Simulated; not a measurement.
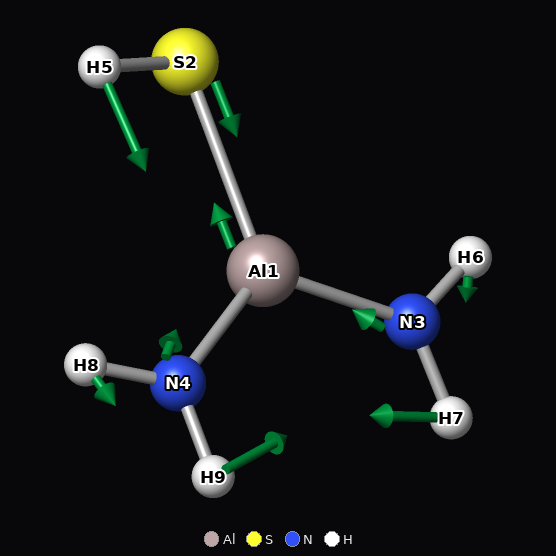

The arrows show one normal mode. Harmonic vibrations computed with RKS PBE0-D4/def2-TZVP at a stationary point of the same level.

Q: Estimate its harmonic wavenumber.

A: 451 cm⁻¹; it is mode 9 of 21 counted from the lowest.

Cost: a run of the PBE0-D4/def2-TZVP vibrational analysis behind this (9 atoms in its input) took 75 s of wall time on 4 threads of Arm Neoverse V1. The host was shared with other jobs. The program was a development build.
